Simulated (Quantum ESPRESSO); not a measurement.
Mo2C: geometry relaxation (part 1 of 3)

- system: Mo2C (3 atoms in the cell)
- method: Kohn-Sham DFT of a periodic cell, PBE with D3(BJ), GBRV 1.5 PBE, no spin polarisation (Quantum ESPRESSO 7.5)

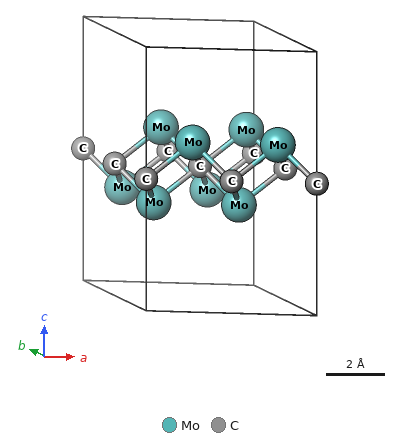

Figure 1. The structure as given in the input (ball-and-stick view of the 2 × 2 repeat of the cell, with the vacuum cut short, seen slightly off an axis). An atom can appear more than once, as a periodic image. Near neighbours in the periodic cell (some may lie outside the picture): Mo has 3 C at 2.08 Å; C has 6 Mo at 2.08 Å.

**The input**
```
&CONTROL
  calculation = 'relax'
  prefix = 'pwscf'
  outdir = './tmp'
  pseudo_dir = './pseudo'
  tprnfor = .true.
  disk_io = 'low'
  nstep = 30
  forc_conv_thr = 0.001
  etot_conv_thr = 0.0001
  max_seconds = 1603
/
&SYSTEM
  ibrav = 0
  nat = 3
  ntyp = 2
  ecutwfc = 45
  ecutrho = 270
  nbnd = 24
  occupations = 'smearing'
  smearing = 'fd'
  degauss = 0.00367493
  vdw_corr = 'grimme-d3'
  dftd3_version = 4
/
&ELECTRONS
  conv_thr = 6d-08
  electron_maxstep = 150
  mixing_beta = 0.3
  mixing_mode = 'local-TF'
/
&IONS
  upscale = 10
  ion_dynamics = 'bfgs'
/
ATOMIC_SPECIES
Mo    95.9500 mo_pbe_v1.uspp.F.UPF
C     12.0110 c_pbe_v1.2.uspp.F.UPF
CELL_PARAMETERS angstrom
   2.9950800000    0.0000000000    0.0000000000
  -1.4975400000    2.5938100000    0.0000000000
   0.0000000000    0.0000000000   28.2830500000
ATOMIC_POSITIONS crystal
Mo     0.3333300000    0.6666700000    0.2593700000
Mo     0.6666700000    0.3333300000    0.3417000000
C      0.0000000000    0.0000000000    0.3005300000
K_POINTS automatic
6 6 1 0 0 0
```

Run on 2 threads of Arm Neoverse V2, 24 GiB of memory available, shared host.

Run as:
```bash
OMP_NUM_THREADS=1 mpirun -n 2 pw.x -nk 2 -in pw.in > pw.out
```

**Log**
```
This program is part of the open-source Quantum ESPRESSO suite
     for quantum simulation of materials; please cite
         "P. Giannozzi et al., J. Phys.:Condens. Matter 21 395502 (2009);
         "P. Giannozzi et al., J. Phys.:Condens. Matter 29 465901 (2017);
         "P. Giannozzi et al., J. Chem. Phys. 152 154105 (2020);
          URL
     in publications or presentations arising from this work. More details at

     K-points division:     npool     =       2
     Subspace diagonalization in iterative solution of the eigenvalue problem:
     a serial algorithm will be used

     G-vector sticks info
     --------------------
     sticks:   dense  smooth     PW     G-vecs:    dense   smooth      PW
     Sum         595     397    121               111201    60241   10399

     Using Slab Decomposition

     bravais-lattice index     =            0
     lattice parameter (alat)  =       5.6599  a.u.
     unit-cell volume          =    1482.7551 (a.u.)^3
     number of atoms/cell      =            3
     number of atomic types    =            2
     number of electrons       =        32.00
     number of Kohn-Sham states=           24
     kinetic-energy cutoff     =      45.0000  Ry
     charge density cutoff     =     270.0000  Ry
     scf convergence threshold =      6.0E-08
     mixing beta               =       0.3000
     number of iterations used =            8  local-TF  mixing
     energy convergence thresh.=      1.0E-04
     force convergence thresh. =      1.0E-03
     Exchange-correlation= SLA  PW   PBE  PBE
                           (   1   4   3   4   0   0   0)
     nstep                     =           30

     celldm(1)=   5.659881  celldm(2)=   0.000000  celldm(3)=   0.000000
     celldm(4)=   0.000000  celldm(5)=   0.000000  celldm(6)=   0.000000

     crystal axes: (cart. coord. in units of alat)
               a(1) = (   1.000000   0.000000   0.000000 )
               a(2) = (  -0.500000   0.866024   0.000000 )
               a(3) = (   0.000000   0.000000   9.443170 )

     reciprocal axes: (cart. coord. in units 2 pi/alat)
               b(1) = (  1.000000  0.577351 -0.000000 )
               b(2) = (  0.000000  1.154703  0.000000 )
               b(3) = (  0.000000 -0.000000  0.105897 )

     PseudoPot. # 1 for Mo read from file:
     mo_pbe_v1.uspp.F.UPF
     Pseudo is Ultrasoft + core correction, Zval = 14.0
     Generated by new atomic code, or converted to UPF format
     Using radial grid of  889 points,  6 beta functions with:
                l(1) =   0
                l(2) =   0
                l(3) =   1
                l(4) =   1
                l(5) =   2
                l(6) =   2
     Q(r) pseudized with  6 coefficients,  rinner =    1.000   1.000   1.000
                                                       1.000   1.000

     PseudoPot. # 2 for C  read from file:
     c_pbe_v1.2.uspp.F.UPF
     Pseudo is Ultrasoft + core correction, Zval =  4.0
     Generated by new atomic code, or converted to UPF format
     Using radial grid of  721 points,  4 beta functions with:
                l(1) =   0
                l(2) =   0
                l(3) =   1
                l(4) =   1
     Q(r) pseudized with  8 coefficients,  rinner =    1.100   1.100   1.100

     atomic species   valence    mass     pseudopotential
     Mo               14.00    95.95000     Mo( 1.00)
     C                 4.00    12.01100     C ( 1.00)

     No symmetry found

   Cartesian axes

     site n.     atom                  positions (alat units)
         1        Mo     tau(   1) = (  -0.0000050   0.5773520   2.4492750  )
         2        Mo     tau(   2) = (   0.5000050   0.2886717   3.2267312  )
         3        C      tau(   3) = (   0.0000000   0.0000000   2.8379559  )

     --------------------------------------------
     DFT-D3 Dispersion Correction (3-body terms):
     --------------------------------------------
       Reference C6 values for interpolation:

         atom   Coordination number   C6
         C          0.000            98.23
         C          0.987            86.49
         C          1.998            58.72
         C          2.999            51.56
         C          3.984            36.41
         Mo         0.000          1691.79
         Mo         1.942          1004.01
         Mo        11.056           674.22

       Values used:

         atom   Coordination number  R0_AB[au]  C6      C8
         Mo        10.918            3.547    674.22  77634.20
         Mo        10.918            3.547    674.22  77634.20
         C          6.043            2.750     36.41   1053.14

         Molecular C6 ( Ry / a.u.^6 ) =      3344.37

     number of k points=    20  Fermi-Dirac smearing, width (Ry)=  0.0037
                       cart. coord. in units 2pi/alat
        k(    1) = (   0.0000000   0.0000000   0.0000000), wk =   0.0555556
        k(    2) = (   0.0000000   0.1924505   0.0000000), wk =   0.1111111
        k(    3) = (   0.0000000   0.3849010   0.0000000), wk =   0.1111111
        k(    4) = (   0.0000000  -0.5773515   0.0000000), wk =   0.0555556
        k(    5) = (   0.1666667   0.0962252   0.0000000), wk =   0.1111111
        k(    6) = (   0.1666667   0.2886757   0.0000000), wk =   0.1111111
        k(    7) = (   0.1666667   0.4811262   0.0000000), wk =   0.1111111
        k(    8) = (   0.3333333   0.1924505   0.0000000), wk =   0.1111111
        k(    9) = (   0.3333333   0.3849010   0.0000000), wk =   0.1111111
        k(   10) = (   0.3333333   0.5773515   0.0000000), wk =   0.1111111
        k(   11) = (   0.3333333   0.0000000   0.0000000), wk =   0.1111111
        k(   12) = (  -0.5000000  -0.2886757   0.0000000), wk =   0.0555556
        k(   13) = (  -0.5000000  -0.0962252   0.0000000), wk =   0.1111111
        k(   14) = (  -0.1666667   0.0962252   0.0000000), wk =   0.1111111
        k(   15) = (  -0.1666667   0.2886757   0.0000000), wk =   0.1111111
        k(   16) = (  -0.1666667   0.4811262   0.0000000), wk =   0.1111111
        k(   17) = (  -0.3333333   0.1924505   0.0000000), wk =   0.1111111
        k(   18) = (  -0.3333333   0.3849010   0.0000000), wk =   0.1111111
        k(   19) = (   0.5000000  -0.2886757   0.0000000), wk =   0.0555556
        k(   20) = (   0.5000000  -0.0962252   0.0000000), wk =   0.1111111

     Dense  grid:   111201 G-vectors     FFT dimensions: (  30,  30, 288)

     Smooth grid:    60241 G-vectors     FFT dimensions: (  25,  25, 240)

     Initial potential from superposition of free atoms

     starting charge      31.9978, renormalised to      32.0000

     negative rho (up, down):  1.735E-03 0.000E+00
     Starting wfcs are   30 randomized atomic wfcs

     Self-consistent Calculation

     iteration #  1     ecut=    45.00 Ry     beta= 0.30
     Davidson diagonalization with overlap
     ethr =  1.00E-02,  avg # of iterations =  2.1

     negative rho (up, down):  8.351E-04 0.000E+00

     total energy              =    -290.16257351 Ry
     estimated scf accuracy    <       1.26530578 Ry

     iteration #  2     ecut=    45.00 Ry     beta= 0.30
     Davidson diagonalization with overlap
     ethr =  3.95E-03,  avg # of iterations =  1.0

     negative rho (up, down):  4.033E-04 0.000E+00

     total energy              =    -289.96756974 Ry
     estimated scf accuracy    <       0.73148379 Ry

     iteration #  3     ecut=    45.00 Ry     beta= 0.30
     Davidson diagonalization with overlap
     ethr =  2.29E-03,  avg # of iterations =  2.0

     negative rho (up, down):  1.927E-04 0.000E+00

     total energy              =    -290.05662507 Ry
     estimated scf accuracy    <       0.07070795 Ry

     iteration #  4     ecut=    45.00 Ry     beta= 0.30
     Davidson diagonalization with overlap
     ethr =  2.21E-04,  avg # of iterations =  2.0

     negative rho (up, down):  7.419E-05 0.000E+00

     total energy              =    -290.05869226 Ry
     estimated scf accuracy    <       0.04465710 Ry

     iteration #  5     ecut=    45.00 Ry     beta= 0.30
     Davidson diagonalization with overlap
     ethr =  1.40E-04,  avg # of iterations =  2.5

     negative rho (up, down):  1.609E-05 0.000E+00

     total energy              =    -290.05739837 Ry
     estimated scf accuracy    <       0.01546806 Ry

     iteration #  6     ecut=    45.00 Ry     beta= 0.30
     Davidson diagonalization with overlap
     ethr =  4.83E-05,  avg # of iterations =  5.0

     negative rho (up, down):  4.816E-06 0.000E+00

     total energy              =    -290.05592498 Ry
     estimated scf accuracy    <       0.00898246 Ry

     iteration #  7     ecut=    45.00 Ry     beta= 0.30
     Davidson diagonalization with overlap
     ethr =  2.81E-05,  avg # of iterations =  2.6

     negative rho (up, down):  4.840E-04 0.000E+00

     total energy              =    -290.05717157 Ry
     estimated scf accuracy    <       0.01648765 Ry

     iteration #  8     ecut=    45.00 Ry     beta= 0.30
     Davidson diagonalization with overlap
     ethr =  2.81E-05,  avg # of iterations =  2.6

     negative rho (up, down):  1.005E-02 0.000E+00

     total energy              =    -290.05548828 Ry
     estimated scf accuracy    <       0.01138568 Ry

     iteration #  9     ecut=    45.00 Ry     beta= 0.30
     Davidson diagonalization with overlap
     ethr =  2.81E-05,  avg # of iterations =  4.4

     negative rho (up, down):  1.162E-02 0.000E+00

     total energy              =    -290.05518550 Ry
     estimated scf accuracy    <       0.00313812 Ry

     iteration # 10     ecut=    45.00 Ry     beta= 0.30
     Davidson diagonalization with overlap
     c_bands:  1 eigenvalues not converged
     ethr =  9.81E-06,  avg # of iterations =  4.1

     negative rho (up, down):  1.521E-02 0.000E+00

     total energy              =    -290.05538612 Ry
     estimated scf accuracy    <       0.00281962 Ry

     iteration # 11     ecut=    45.00 Ry     beta= 0.30
     Davidson diagonalization with overlap
     ethr =  8.81E-06,  avg # of iterations =  4.1

     negative rho (up, down):  1.285E-02 0.000E+00

     total energy              =    -290.05436463 Ry
     estimated scf accuracy    <       0.00477406 Ry

     iteration # 12     ecut=    45.00 Ry     beta= 0.30
     Davidson diagonalization with overlap
     ethr =  8.81E-06,  avg # of iterations =  7.1

     negative rho (up, down):  1.312E-02 0.000E+00

     total energy              =    -290.05495210 Ry
     estimated scf accuracy    <       0.00067580 Ry

     iteration # 13     ecut=    45.00 Ry     beta= 0.30
     Davidson diagonalization with overlap
     ethr =  2.11E-06,  avg # of iterations =  2.9

     negative rho (up, down):  4.529E-03 0.000E+00

     total energy              =    -290.05487234 Ry
     estimated scf accuracy    <       0.00020210 Ry

     iteration # 14     ecut=    45.00 Ry     beta= 0.30
     Davidson diagonalization with overlap
     ethr =  6.32E-07,  avg # of iterations =  8.0

     negative rho (up, down):  3.151E-03 0.000E+00

     total energy              =    -290.05480968 Ry
     estimated scf accuracy    <       0.00040793 Ry

     iteration # 15     ecut=    45.00 Ry     beta= 0.30
     Davidson diagonalization with overlap
     ethr =  6.32E-07,  avg # of iterations =  3.6

     negative rho (up, down):  2.146E-03 0.000E+00

     total energy              =    -290.05488267 Ry
     estimated scf accuracy    <       0.00000564 Ry

     iteration # 16     ecut=    45.00 Ry     beta= 0.30
     Davidson diagonalization with overlap
     ethr =  1.76E-08,  avg # of iterations =  3.9

     negative rho (up, down):  1.719E-03 0.000E+00

     total energy              =    -290.05489706 Ry
     estimated scf accuracy    <       0.00000330 Ry

     iteration # 17     ecut=    45.00 Ry     beta= 0.30
     Davidson diagonalization with overlap
     ethr =  1.03E-08,  avg # of iterations =  3.9

     negative rho (up, down):  1.755E-03 0.000E+00

     total energy              =    -290.05489743 Ry
     estimated scf accuracy    <       0.00000071 Ry

     iteration # 18     ecut=    45.00 Ry     beta= 0.30
     Davidson diagonalization with overlap
     ethr =  2.22E-09,  avg # of iterations =  2.2

     negative rho (up, down):  1.734E-03 0.000E+00

     End of self-consistent calculation

          k = 0.0000 0.0000 0.0000 (  7447 PWs)   bands (ev):

   -61.9555 -61.8605 -36.4473 -35.8333 -35.6904 -35.6904 -35.6194 -35.6194
   -13.2555  -7.6992  -5.4965  -5.4964  -2.5169  -1.8983  -1.8982  -1.2166
    -1.1766  -0.3666  -0.3665   0.7430   0.7431   2.6320   3.5583   3.7075

          k = 0.0000 0.1925 0.0000 (  7523 PWs)   bands (ev):

   -61.9302 -61.8463 -36.4063 -35.9200 -35.7874 -35.7570 -35.7458 -35.6403
   -12.9732  -7.0343  -6.1542  -5.3690  -2.9425  -2.2779  -1.8587  -1.3593
    -0.8780  -0.3707  -0.0237   1.0839   1.3416   3.7310   4.1962   4.4065

          k = 0.0000 0.3849 0.0000 (  7526 PWs)   bands (ev):

   -61.8761 -61.8211 -36.3673 -36.2271 -35.9833 -35.8444 -35.8319 -35.6923
   -12.5665  -7.1532  -5.8733  -5.3586  -4.1848  -1.7800  -1.5913  -0.2447
    -0.1455   0.8475   0.8496   1.3177   2.0506   4.8215   5.4987   5.7474

          k = 0.0000-0.5774 0.0000 (  7564 PWs)   bands (ev):

   -61.8444 -61.8128 -36.4341 -36.3583 -36.0097 -35.8908 -35.8672 -35.7204
   -12.4544  -7.4438  -5.7613  -5.4444  -4.6581  -0.8064  -0.7676   0.7468
     0.7691   0.8475   1.3511   1.8971   2.1051   5.0125   5.9373   5.9799

          k = 0.1667 0.0962 0.0000 (  7523 PWs)   bands (ev):

   -61.9302 -61.8463 -36.4063 -35.9200 -35.7873 -35.7570 -35.7458 -35.6403
   -12.9732  -7.0343  -6.1542  -5.3690  -2.9425  -2.2779  -1.8587  -1.3593
    -0.8780  -0.3707  -0.0237   1.0839   1.3416   3.7310   4.1962   4.4065

          k = 0.1667 0.2887 0.0000 (  7536 PWs)   bands (ev):

   -61.8903 -61.8268 -36.3597 -36.0977 -35.9866 -35.8214 -35.7903 -35.7237
   -12.6328  -6.6545  -6.1008  -5.7050  -3.3621  -2.5922  -1.5946  -1.3057
    -0.4056   0.4801   0.8143   0.9894   3.0690   4.5492   5.1254   5.3612

          k = 0.1667 0.4811 0.0000 (  7588 PWs)   bands (ev):
```

The PBE+D3(BJ) relaxation behind this (3 atoms in its input) needed 1.7 min on 2 MPI ranks of Arm Neoverse V2. The machine was shared, so the time is rough.
